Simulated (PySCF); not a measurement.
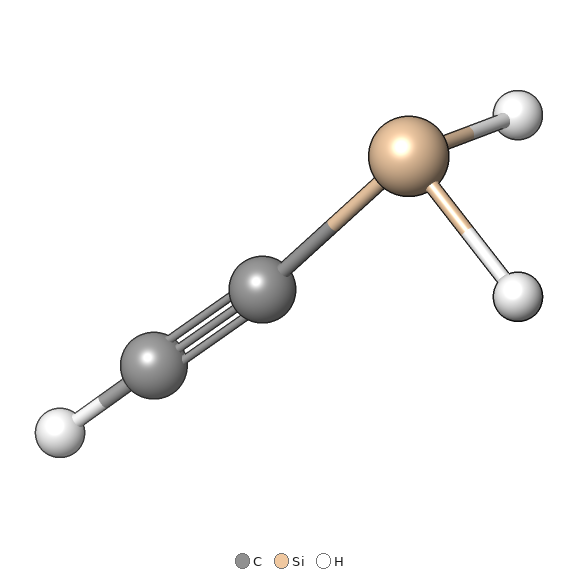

Charge −1, singlet. The computed structure is the end point of a PBE0-D3(BJ)/def2-SVP optimisation. No frequency run is at hand to confirm it as a minimum. Method: CAM-B3LYP/def2-SVPD, gas phase (PySCF 2.14.0).

> Estimate the mean static polarisability.

77.0 bohr³.

> Estimate the HOMO energy (Kohn–Sham orbital).

−1.25 eV.

The TDDFT CAM-B3LYP/def2-SVPD run behind this (6 atoms in its input) took 6.6 s of wall time on one thread (processor not recorded).
